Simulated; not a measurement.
# Rb2ZrO3: a trial structure relaxed, part 2 of 3

Where does Rb2ZrO3 go from the start given, ScCo3B2 type (P6/mmm, No. 191)?

DFT PBE, scalar-relativistic, plane waves, PAW. Earlier steps stand in the parts before.

**3. The relaxation**

The input, input.yaml:

```yaml
crystal:
  lattice:
    - [6.0455209289, 0.0, 0.0]
    - [-3.0227604644, 5.2355747035, 0.0]
    - [0.0, 0.0, 3.6812257997]
  atoms:
    - { symbol: Rb, position: [0.3333333333, 0.6666666667, 0.0] }
    - { symbol: Rb, position: [0.6666666667, 0.3333333333, 0.0] }
    - { symbol: Zr, position: [0.0, 0.0, 0.0] }
    - { symbol: O, position: [0.5, 0.0, 0.5] }
    - { symbol: O, position: [0.5, 0.5, 0.5] }
    - { symbol: O, position: [0.0, 0.5, 0.5] }
basis:
  ecutwfc: 420
kpoints:
  mp_grid: { grid: [6, 6, 10] }
hamiltonian:
  xc: pbe
scf:
  occupations: { method: gaussian, width: 0.1 }
output:
  forces: true
  stress: true
  eigenvalues: true
relax:
  adjacent_minimum: "off"
  f_tol: 0.01
  max_steps: 80
  cell: { stress_tol: 0.05 }
```

Command:

```bash
> dft run input.yaml --threads 1 --pin off --max-ram 2560MiB --backend cpu --events-out ev --progress --plain --runs-dir out
```

The program printed:

```text
Warning: RAYON_NUM_THREADS=1 ignored (pool sized by the plan → 1); use --threads N
Engine: dft, aarch64-unknown-linux-gnu
Pseudopotentials: kind: paw
Pseudopotential: Rb, paw, valence charge 9, recommended cutoff 420 eV (normal), Rb.paw
Pseudopotential: Zr, paw, valence charge 12, recommended cutoff 420 eV (normal), Zr.paw
Pseudopotential: O, paw, valence charge 6, recommended cutoff 420 eV (normal), O.paw
Functional definition: PBE
  parameter kappa = 0.804
  parameter beta = 0.06672455060314922
  exchange = pbe_x(kappa = kappa, mu = beta*pi^2/3)
  correlation = pbe_c(beta = beta)
Crystal: 6 atoms, lattice volume = 116.517 Å³
Basis set: ecut = 420 eV, 2275 PW (Γ), exchange–correlation on 90×90×50 points (8 copies of the dense FFT grid, shifted against one another)
Bands: 30, of which v1, the nominal top of the filled ones, is band 24 counted from 1 (23 counted from 0)
Symmetry: 24 space group operations
Space group: P6/mmm (ITA 191), of the structure as read, at distance tolerance 4.9e-5 Å
k-points: 42 of 360
Non-local potential: Rb, projectors of the file, l = 0: 3, l = 1: 2, l = 2: 2
Non-local potential: Zr, projectors of the file, l = 0: 3, l = 1: 2, l = 2: 2, l = 3: 2
Non-local potential: O, projectors of the file, l = 0: 2, l = 1: 2, l = 2: 1
PAW form: soft (Blöchl's): semilocal exchange-correlation on the pseudo side does not see the compensation charge
PAW one-centre angular grid: Rb, 110 points (default); XC on 64 Gauss nodes
PAW one-centre angular grid: Zr, 590 points (default); XC on 64 Gauss nodes
PAW one-centre angular grid: O, 110 points (default); XC on 64 Gauss nodes
Initial density: superposition of atomic densities (neutral atoms: chi_scale 0, normalization atom), corrected by the library's trained network
Initial wavefunctions: pseudopotential atomic-orbital guess
Functional: x = pbe(κ = 0.804, μ = 0.2195149727645171), c = pbe(β = 0.06672455060314922)
SCF iter   1: F=—  HF=-12409.924658 eV  |F-HF|=—  |Δ(HF+E_count)|=         —  Δρ=8.37e-2  dr2=2.03e1  ethr=1.77e-3  ⟨swp⟩=6.4  Hψ=5793  notcnv=0
preconditioner: auto → Kerker (q_TF=auto, 2.353 Å⁻¹)  [metal: Δε(μ)=0.002 eV  Ē_g=6.398 eV  σ=0.100 eV  W_gap=0.01  n_scr=26 (ndim 8)  ℏωp=20.6 eV  f_vac=0.000  D(μ)=16.43/eV (n_scr^D=244)]
SCF iter   2: F=—  HF=-12409.570550 eV  |F-HF|=—  |Δ(HF+E_count)|=   3.54e-1  Δρ=2.46e-2  dr2=1.71e0  ethr=1.77e-3  ⟨swp⟩=2.0  Hψ=1759  notcnv=0  defer=2
SCF iter   3: F=—  HF=-12409.534892 eV  |F-HF|=—  |Δ(HF+E_count)|=   3.57e-2  Δρ=1.36e-2  dr2=5.27e-1  ethr=1.77e-3  ⟨swp⟩=1.0  Hψ=1260  notcnv=0
SCF iter   4: F=—  HF=-12409.526742 eV  |F-HF|=—  |Δ(HF+E_count)|=   8.15e-3  Δρ=3.82e-3  dr2=3.34e-2  ethr=1.10e-3  ⟨swp⟩=1.0  Hψ=1260  notcnv=0
SCF iter   5: F=—  HF=-12409.528438 eV  |F-HF|=—  |Δ(HF+E_count)|=   1.70e-3  Δρ=7.18e-4  dr2=1.21e-3  ethr=6.96e-5  ⟨swp⟩=1.0  Hψ=1308  notcnv=0
SCF iter   6: F=—  HF=-12409.528594 eV  |F-HF|=—  |Δ(HF+E_count)|=   1.56e-4  Δρ=4.99e-4  dr2=9.24e-4  ethr=2.52e-6  ⟨swp⟩=1.2  Hψ=1286  notcnv=0
SCF iter   7: F=—  HF=-12409.528587 eV  |F-HF|=—  |Δ(HF+E_count)|=   6.69e-6  Δρ=2.00e-4  dr2=1.22e-4  ethr=1.92e-6  ⟨swp⟩=1.0  Hψ=1260  notcnv=0
SCF iter   8: F=—  HF=-12409.528583 eV  |F-HF|=—  |Δ(HF+E_count)|=   4.94e-6  Δρ=2.82e-5  dr2=1.55e-6  ethr=2.53e-7  ⟨swp⟩=1.0  Hψ=1260  notcnv=0
SCF iter   9: F=—  HF=-12409.528629 eV  |F-HF|=—  |Δ(HF+E_count)|=   4.60e-5  Δρ=1.24e-5  dr2=3.28e-7  ethr=3.24e-9  ⟨swp⟩=1.5  Hψ=1686  notcnv=0
SCF iter  10: F=-12409.528629 eV  HF=-12409.528629 eV  |F-HF|=2.73e-9  |Δ(HF+E_count)|=   1.46e-9  Δρ=2.33e-6  dr2=6.53e-9  ethr=2.08e-10  ⟨swp⟩=4.0  Hψ=3964  notcnv=0
SCF 1 converged in 10 iterations: F = -12409.528629 eV  dr2 = 6.53e-9
relax step   1: F+E_penalty+E_count = -12409.52862851 eV  Δ(F+E_penalty+E_count) = +0.000e0 eV  max|allowed force component| = 2.968e-17 eV/Å  Δτ_max = 0.0000 Å  P = +2.412 GPa  Ω = 116.517 Å³  (10 SCF iters, dr2 threshold 1.00e-7 eV, accepted)
Crystal: 6 atoms, lattice volume = 124.238 Å³
Basis set: ecut = 420 eV, 2399 PW (Γ), exchange–correlation on 90×90×50 points (8 copies of the dense FFT grid, shifted against one another)
Initial density: handed on by an earlier stage of this run
Initial wavefunctions: those handed on with the density
iter 1 solved again at ethr=3.49e-4 eV; its pass at ethr=3.10e-3 eV (dr2=1.68e-1 eV) is discarded
SCF iter   1: F=—  HF=-12409.741020 eV  |F-HF|=—  |Δ(HF+E_count)|=         —  Δρ=9.23e-3  dr2=1.67e-1  ethr=3.49e-4  ⟨swp⟩=1.0  Hψ=7250  notcnv=0
preconditioner: auto → Kerker (q_TF=auto, 2.328 Å⁻¹)  [metal: Δε(μ)=0.004 eV  Ē_g=6.441 eV  σ=0.100 eV  W_gap=0.02  n_scr=32 (ndim 8)  ℏωp=20.0 eV  f_vac=0.000  D(μ)=12.34/eV (n_scr^D=166)]
SCF iter   2: F=—  HF=-12409.731786 eV  |F-HF|=—  |Δ(HF+E_count)|=   9.23e-3  Δρ=4.95e-3  dr2=4.58e-2  ethr=3.48e-4  ⟨swp⟩=1.0  Hψ=1260  notcnv=0
SCF iter   3: F=—  HF=-12409.727662 eV  |F-HF|=—  |Δ(HF+E_count)|=   4.12e-3  Δρ=8.56e-4  dr2=2.79e-3  ethr=9.55e-5  ⟨swp⟩=1.0  Hψ=1262  notcnv=0
SCF iter   4: F=—  HF=-12409.727376 eV  |F-HF|=—  |Δ(HF+E_count)|=   2.85e-4  Δρ=5.59e-4  dr2=7.25e-4  ethr=5.81e-6  ⟨swp⟩=1.7  Hψ=1325  notcnv=0
SCF iter   5: F=—  HF=-12409.727328 eV  |F-HF|=—  |Δ(HF+E_count)|=   4.81e-5  Δρ=1.64e-4  dr2=4.55e-5  ethr=1.51e-6  ⟨swp⟩=1.0  Hψ=1262  notcnv=0
SCF iter   6: F=—  HF=-12409.727409 eV  |F-HF|=—  |Δ(HF+E_count)|=   8.10e-5  Δρ=4.59e-5  dr2=2.06e-6  ethr=9.49e-8  ⟨swp⟩=2.5  Hψ=2088  notcnv=0
SCF iter   7: F=-12409.727410 eV  HF=-12409.727410 eV  |F-HF|=4.08e-8  |Δ(HF+E_count)|=   9.16e-7  Δρ=1.61e-5  dr2=2.62e-7  ethr=1.25e-9  ⟨swp⟩=5.4  Hψ=5296  notcnv=0
SCF 2 converged in 7 iterations: F = -12409.727410 eV  dr2 = 2.62e-7
relax step   2: F+E_penalty+E_count = -12409.72741025 eV  Δ(F+E_penalty+E_count) = -1.988e-1 eV  max|allowed force component| = 9.252e-18 eV/Å  Δτ_max = 0.0000 Å  P = +0.106 GPa  Ω = 124.238 Å³  energy of the carried Pulay correction = -1.323e-2 eV  (7 SCF iters, dr2 threshold 6.00e-7 eV, accepted)
Crystal: 6 atoms, lattice volume = 125.924 Å³
Basis set: ecut = 420 eV, 2483 PW (Γ), exchange–correlation on 90×90×50 points (8 copies of the dense FFT grid, shifted against one another)
iter 1 solved again at ethr=5.97e-4 eV; its pass at ethr=3.10e-3 eV (dr2=2.86e-1 eV) is discarded
SCF iter   1: F=—  HF=-12409.787851 eV  |F-HF|=—  |Δ(HF+E_count)|=         —  Δρ=1.03e-2  dr2=2.85e-1  ethr=5.97e-4  ⟨swp⟩=1.0  Hψ=6951  notcnv=0
preconditioner: auto → Kerker (q_TF=auto, 2.323 Å⁻¹)  [metal: Δε(μ)=0.014 eV  Ē_g=6.402 eV  σ=0.100 eV  W_gap=0.08  n_scr=32 (ndim 8)  ℏωp=19.9 eV  f_vac=0.000  D(μ)=14.29/eV (n_scr^D=208)]
SCF iter   2: F=—  HF=-12409.773052 eV  |F-HF|=—  |Δ(HF+E_count)|=   1.48e-2  Δρ=3.94e-3  dr2=4.32e-2  ethr=5.93e-4  ⟨swp⟩=1.0  Hψ=1260  notcnv=0
SCF iter   3: F=—  HF=-12409.768596 eV  |F-HF|=—  |Δ(HF+E_count)|=   4.46e-3  Δρ=9.96e-4  dr2=2.73e-3  ethr=9.01e-5  ⟨swp⟩=1.0  Hψ=1260  notcnv=0
SCF iter   4: F=—  HF=-12409.767924 eV  |F-HF|=—  |Δ(HF+E_count)|=   6.72e-4  Δρ=6.33e-4  dr2=5.55e-4  ethr=5.69e-6  ⟨swp⟩=1.7  Hψ=1424  notcnv=0
SCF iter   5: F=—  HF=-12409.767952 eV  |F-HF|=—  |Δ(HF+E_count)|=   2.78e-5  Δρ=2.21e-4  dr2=1.12e-4  ethr=1.16e-6  ⟨swp⟩=1.0  Hψ=1260  notcnv=0
SCF iter   6: F=—  HF=-12409.767966 eV  |F-HF|=—  |Δ(HF+E_count)|=   1.39e-5  Δρ=3.71e-5  dr2=2.20e-6  ethr=2.33e-7  ⟨swp⟩=1.0  Hψ=1262  notcnv=0
SCF iter   7: F=—  HF=-12409.767967 eV  |F-HF|=—  |Δ(HF+E_count)|=   1.11e-6  Δρ=1.46e-5  dr2=6.71e-7  ethr=1.25e-9  ⟨swp⟩=6.0  Hψ=5504  notcnv=0
SCF iter   8: F=-12409.767967 eV  HF=-12409.767967 eV  |F-HF|=3.09e-8  |Δ(HF+E_count)|=   2.80e-8  Δρ=4.80e-6  dr2=5.36e-8  ethr=1.25e-9  ⟨swp⟩=3.1  Hψ=3522  notcnv=0
SCF 3 converged in 8 iterations: F = -12409.767967 eV  dr2 = 5.36e-8
relax step   3: F+E_penalty+E_count = -12409.76796681 eV  Δ(F+E_penalty+E_count) = -4.056e-2 eV  max|allowed force component| = 9.252e-18 eV/Å  Δτ_max = 0.0000 Å  P = -0.029 GPa  Ω = 125.924 Å³  energy of the carried Pulay correction = -1.523e-2 eV  (8 SCF iters, dr2 threshold 6.00e-7 eV, accepted)
[... from here on, the SCF cycles and remarks between the steps are left out ...]
relax step   4: F+E_penalty+E_count = -12409.76900608 eV  Δ(F+E_penalty+E_count) = -1.039e-3 eV  max|allowed force component| = 1.581e-17 eV/Å  Δτ_max = 0.0000 Å  P = -0.014 GPa  Ω = 125.712 Å³  energy of the carried Pulay correction = -1.499e-2 eV  (6 SCF iters, dr2 threshold 1.25e-7 eV, accepted)
relax step   5: F+E_penalty+E_count = -12409.82353560 eV  Δ(F+E_penalty+E_count) = -5.453e-2 eV  max|allowed force component| = 6.939e-18 eV/Å  Δτ_max = 0.0000 Å  P = +0.580 GPa  Ω = 125.712 Å³  stress off target by 8.85e-1 GPa  SCF on the basis re-selected at this cell (its energy is not comparable with the rows above)  (8 SCF iters)
relax step   6: F+E_penalty+E_count = -12409.83105405 eV  Δ(F+E_penalty+E_count) = -7.518e-3 eV  max|allowed force component| = 1.850e-17 eV/Å  Δτ_max = 0.0000 Å  P = +0.253 GPa  Ω = 127.664 Å³  energy of the carried Pulay correction = -3.437e-3 eV  (6 SCF iters, dr2 threshold 6.00e-7 eV, accepted)
relax step   7: F+E_penalty+E_count = -12409.82949134 eV  Δ(F+E_penalty+E_count) = +1.563e-3 eV  max|allowed force component| = 1.388e-17 eV/Å  Δτ_max = 0.0000 Å  P = -0.041 GPa  Ω = 128.947 Å³  energy of the carried Pulay correction = -6.078e-3 eV  (6 SCF iters, dr2 threshold 2.20e-7 eV, accepted)
relax step   8: F+E_penalty+E_count = -12409.82981593 eV  Δ(F+E_penalty+E_count) = -3.246e-4 eV  max|allowed force component| = 2.506e-17 eV/Å  Δτ_max = 0.0000 Å  P = +0.001 GPa  Ω = 128.813 Å³  energy of the carried Pulay correction = -5.776e-3 eV  (6 SCF iters, dr2 threshold 1.20e-8 eV, accepted)
relax step   9: F+E_penalty+E_count = -12409.83651231 eV  Δ(F+E_penalty+E_count) = -6.696e-3 eV  max|allowed force component| = 1.850e-17 eV/Å  Δτ_max = 0.0000 Å  P = +0.022 GPa  Ω = 128.813 Å³  stress off target by 6.03e-2 GPa  SCF on the basis re-selected at this cell (its energy is not comparable with the rows above)  (7 SCF iters)
relax step  10: F+E_penalty+E_count = -12409.83630645 eV  Δ(F+E_penalty+E_count) = +2.059e-4 eV  max|allowed force component| = 9.252e-18 eV/Å  Δτ_max = 0.0000 Å  P = +0.001 GPa  Ω = 129.016 Å³  energy of the carried Pulay correction = -3.131e-4 eV  (6 SCF iters, dr2 threshold 9.08e-9 eV, accepted)
iter 1 solved again at ethr=3.02e-7 eV; its pass at ethr=3.10e-3 eV (dr2=1.45e-4 eV) is discarded
SCF iter   1: F=—  HF=-12409.836808 eV  |F-HF|=—  |Δ(HF+E_count)|=         —  Δρ=1.85e-5  dr2=8.70e-8  ethr=3.02e-7  ⟨swp⟩=3.0  Hψ=9340  notcnv=0
eigensolver tolerance schedule: the retry pair's looser diagonalisation over-reported the residual by 1663.45 of it (diagonalisation noise at 0.19 of the residual, at the tolerance the schedule requests for it); recorded, not acted on — ethr = c·dr2/N_el stays at c = 1.0e-1
preconditioner: auto → Kerker (q_TF=auto, 2.314 Å⁻¹)  [metal: Δε(μ)=0.006 eV  Ē_g=6.402 eV  σ=0.100 eV  W_gap=0.04  n_scr=32 (ndim 8)  ℏωp=19.6 eV  f_vac=0.000  D(μ)=13.77/eV (n_scr^D=208)]
SCF iter   2: F=—  HF=-12409.836734 eV  |F-HF|=—  |Δ(HF+E_count)|=   7.34e-5  Δρ=9.71e-6  dr2=2.75e-8  ethr=1.81e-10  ⟨swp⟩=2.8  Hψ=2724  notcnv=0
SCF iter   3: F=—  HF=-12409.836735 eV  |F-HF|=—  |Δ(HF+E_count)|=   7.70e-7  Δρ=1.72e-6  dr2=2.10e-9  ethr=5.73e-11  ⟨swp⟩=2.0  Hψ=2030  notcnv=0
SCF iter   4: F=—  HF=-12409.836735 eV  |F-HF|=—  |Δ(HF+E_count)|=  1.46e-11  Δρ=5.54e-7  dr2=4.83e-10  ethr=4.37e-12  ⟨swp⟩=2.2  Hψ=1679  notcnv=0
SCF iter   5: F=—  HF=-12409.836735 eV  |F-HF|=—  |Δ(HF+E_count)|=  1.95e-10  Δρ=2.40e-7  dr2=8.59e-11  ethr=1.01e-12  ⟨swp⟩=2.7  Hψ=2214  notcnv=0
SCF iter   6: F=-12409.836735 eV  HF=-12409.836735 eV  |F-HF|=0.00e0  |Δ(HF+E_count)|=  1.82e-11  Δρ=1.21e-7  dr2=1.03e-11  ethr=1.00e-12  ⟨swp⟩=4.0  Hψ=4250  notcnv=0
SCF 11 converged in 6 iterations: F = -12409.836735 eV  dr2 = 1.03e-11
relax step  11: F+E_penalty+E_count = -12409.83673506 eV  Δ(F+E_penalty+E_count) = -4.286e-4 eV  max|allowed force component| = 1.118e-17 eV/Å  Δτ_max = 0.0000 Å  P = +0.002 GPa  Ω = 129.016 Å³  stress off target by 5.61e-3 GPa  SCF on the basis re-selected at this cell (its energy is not comparable with the rows above)  (6 SCF iters)
basis re-selected at this cell: Δ(F+E_penalty+E_count) = -4.286e-4 eV, ΔP = +0.001 GPa vs the last step (what re-selecting the basis moved, of the pressure what is left beyond the Pulay correction that the steps carried, after the strain that the cell walked since its last selection, with what the two solves' SCF thresholds leave and, on support functions, any second-order correction that the steps lacked; it is no measure of the basis error at this ecutwfc). This SCF's stress stands 5.61e-3 GPa from its target on what of the cell is left free (relax.cell.stress_tol is 5.00e-2 GPa) and its largest allowed force component is 1.12e-17 eV/Å (relax.f_tol is 1.00e-2 eV/Å): within both
SCF converged after 6 iterations
Free energy (F): -12409.836735 eV
Harris-Foulkes:  -12409.836735 eV  (|F-HF|=0.00e0)
Internal energy: -12409.767878 eV  (E = F + TS)
E sigma→0 (E₀):  -12409.802307 eV
Entropy (-TS):   -0.068857 eV (-11.476 meV/atom)
Fermi energy:    5.311317 eV
--- Per-component energies (eV) ---
  E_band       = -321.779991
  E_kinetic    = 1228.535141
  E_local      = -2892.705121  (includes V_loc(G=0)·N_el)
  E_nonlocal   = 575.846178
  E_hartree    = 881.500961
  E_xc         = -638.209386
  E_vxc        = -739.055519  (∫ρ·V_xc dr)
  E_paw        = -8661.112395  (= ΣΔE_a)
  E_vpaw       = -257.409570  (= ΣTr[D̂ρ^β])
  E_aug_tail   = 0.006966  (compensation charges beyond the density's cutoff)
  E_ewald      = -2903.630221
  E_smearing   = -0.068857  (= −TS)
  E_closure    = 0.000000  (closes the sum)
  Σ components = -12409.836735   (vs F -12409.836735, Δ=0.00e0)
--- Forces (eV/Å), atoms counted from 1 ---
  atom   1  Rb     0.00000000     0.00000000    -0.00000000
  atom   2  Rb    -0.00000000    -0.00000000     0.00000000
  atom   3  Zr     0.00000000     0.00000000     0.00000000
  atom   4  O      0.00000000     0.00000000     0.00000000
  atom   5  O      0.00000000    -0.00000000     0.00000000
  atom   6  O     -0.00000000     0.00000000     0.00000000
  max |Σ_I F_I| component: 2.31e-18 eV/Å
--- Stress (GPa, compression-positive) ---
        0.005608      -0.000000       0.000000
       -0.000000       0.005608       0.000000
        0.000000       0.000000      -0.004669
  P = ⅓ Tr σ = 0.0022 GPa (0.022 kbar)
--- Band table (eV; the first three rows and the last of 42) ---
  k-point 0: bands = ["-45.7387", "-23.8095", "-23.8095", "-23.1883", "-18.6824", "-18.5156", "-10.3799", "-10.3799", "-10.0348", "-2.9680", "-2.9680", "-2.4137", "-2.4137", "-2.2807", "-1.9277", "3.3580", "3.7442", "3.8005", "3.8005", "4.6451", "4.6451", "4.7793", "5.3121", "5.3595", "5.3595", "5.4297", "5.4297", "5.5346", "6.6862", "6.6862"]
  k-point 1: bands = ["-45.7369", "-23.8074", "-23.8074", "-23.2118", "-18.6600", "-18.4996", "-10.3531", "-10.3531", "-10.0849", "-2.9282", "-2.9282", "-2.4947", "-2.4947", "-2.2973", "-2.1654", "3.6036", "3.7879", "3.7879", "3.9998", "4.6754", "4.6754", "4.7963", "5.0438", "5.2604", "5.2604", "5.4619", "5.4619", "5.7327", "6.5367", "6.5367"]
  k-point 2: bands = ["-45.7323", "-23.8018", "-23.8018", "-23.2728", "-18.6003", "-18.4573", "-10.2810", "-10.2810", "-10.2179", "-2.8198", "-2.8198", "-2.7085", "-2.7054", "-2.7054", "-2.3306", "3.7233", "3.7233", "4.2361", "4.5834", "4.6955", "4.7551", "4.7551", "4.8414", "5.0345", "5.0345", "5.5499", "5.5499", "6.0042", "6.2145", "6.2145"]
  k-point 41: bands = ["-45.7203", "-23.7872", "-23.7872", "-23.4295", "-18.3895", "-18.3895", "-10.3456", "-10.3456", "-10.0793", "-3.3219", "-3.1184", "-3.1184", "-2.8950", "-2.8950", "-2.4202", "3.8545", "4.1138", "4.1138", "4.3495", "4.3495", "4.3763", "4.9709", "5.0439", "5.0439", "5.3952", "5.3952", "5.7862", "5.7862", "6.1966", "8.6732"]
--- Relaxed structure (8 steps of the walk, 8 accepted, 3 SCFs on fresh bases) ---
  F+E_penalty+E_count = -12409.83673506 eV   max|allowed force component| = 1.118e-17 eV/Å   (the final SCF, on the basis selected at the relaxed cell)
  cell:  # Å, volume = 129.0163 Å³
    - [6.609936230350466, -3.156254100916815e-11, 0.0]
    - [-3.304968115147899, 5.724372692894434, 0.0]
    - [0.0, 0.0, 3.4097258278876406]
  atoms:
    - { symbol: Rb, position: [0.3333333333333332, 0.6666666666666664, 0.0] }
    - { symbol: Rb, position: [0.6666666666666666, 0.33333333333333315, 0.0] }
    - { symbol: Zr, position: [-5.73420464001394e-35, 1.1942499947755299e-35, 0.0] }
    - { symbol: O, position: [0.4999999999999999, 0.0, 0.4999999999999999] }
    - { symbol: O, position: [0.49999999999999983, 0.4999999999999998, 0.4999999999999999] }
    - { symbol: O, position: [0.0, 0.4999999999999998, 0.4999999999999999] }
```

Wall time 1.7 min (1 thread of Arm Neoverse V1, shared host); peak memory 0.46 GiB.

Step by step:

| step | energy from step 1 (eV/cell) | largest force component (eV/Å) | pressure (GPa) | volume (Å³) |
| --- | --- | --- | --- | --- |
| 1 | 0.0000 | 0.0000 | 2.41 | 116.52 |
| 2 | -0.1988 | 0.0000 | 0.11 | 124.24 |
| 3 | -0.2393 | 0.0000 | -0.03 | 125.92 |
| 4 | -0.2404 | 0.0000 | -0.01 | 125.71 |
| 5 | -0.2949 | 0.0000 | 0.58 | 125.71 |
| 6 | -0.3024 | 0.0000 | 0.25 | 127.66 |
| 7 | -0.3009 | 0.0000 | -0.04 | 128.95 |
| 8 | -0.3012 | 0.0000 | 0.00 | 128.81 |
| 9 | -0.3079 | 0.0000 | 0.02 | 128.81 |
| 10 | -0.3077 | 0.0000 | 0.00 | 129.02 |
| 11 | -0.3081 | 0.0000 | 0.00 | 129.02 |

Step 1 is the start. Steps 5, 9, 11 each repeat the geometry before them on a plane-wave basis chosen anew, so the energy can jump there without any move. The walk judges its steps with a correction for the finite basis (Pulay term) that this column leaves out, so accepted steps can climb here and lower ones be refused.

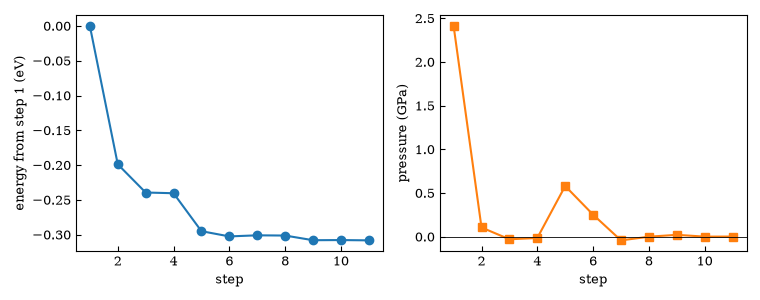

Energy and pressure along the relaxation.

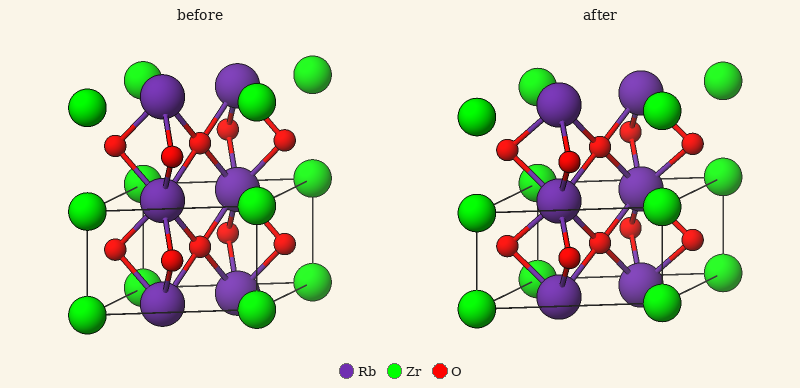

The structure before (left) and after (right) the relaxation, drawn at the same scale.

|  | before | after | change |
| --- | --- | --- | --- |
| a (Å) | 6.046 | 6.610 | +9.3 % |
| b (Å) | 6.046 | 6.610 | +9.3 % |
| c (Å) | 3.681 | 3.410 | -7.4 % |
| volume (Å³/atom) | 19.42 | 21.50 | +10.7 % |
| shortest distance (Å) | 2.536 | 2.559 | +0.9 % |
| space group (0.01 Å) | P6/mmm | P6/mmm | same |

Forces and stress were held to the start's 24 operations: a distortion of lower symmetry was not tested.

(Part 2 of 3 ends here.)
